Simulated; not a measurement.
# Electrostatic potential of K/Ir(111)

A slab of K/Ir(111) between vacuum on both sides (PBE, 6 × 6 k-points in the plane). The curve is the electrostatic potential energy of an electron, averaged over planes parallel to the surface; zero is the Fermi level.

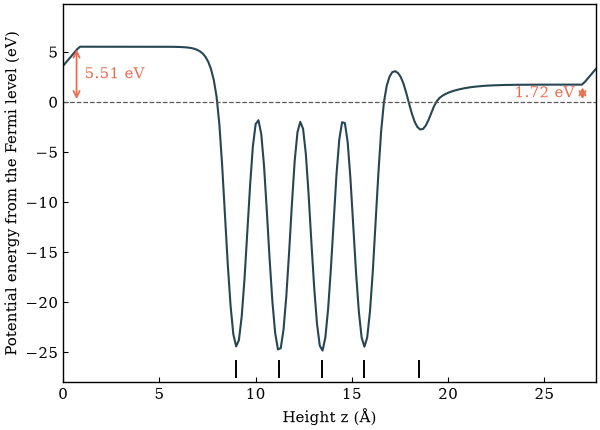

Away from the slab the potential is flat, and its height above the Fermi level is the work function: 1.72 eV on the upper face and 5.51 eV on the lower one. The difference of 3.79 eV is the step that the slab's dipole makes between its two sides. The kink at the cell's edge is the counter-step of the dipole correction. The ticks at the foot mark the five atomic layers, the adsorbate among them, 9.5 Å from the first to the last. There is one K atom to 25.5 Å² of surface. K sits on the upper face alone, in fcc hollows; whether it would rather sit elsewhere isn't told here. The lower face is bare. Near the atoms the curve depends on how their cores are smoothed; only its flat parts count here. With so few layers the work function can still change by about a tenth of an eV as the slab grows.

Values given without a source come from calculations.

Run time: 2.1 min on 4 threads of Arm Neoverse V2, shared host (relaxation of atoms and DOS, PBE, KIr16, 17 atoms, k-mesh 6×6×1, cutoff 420 eV).
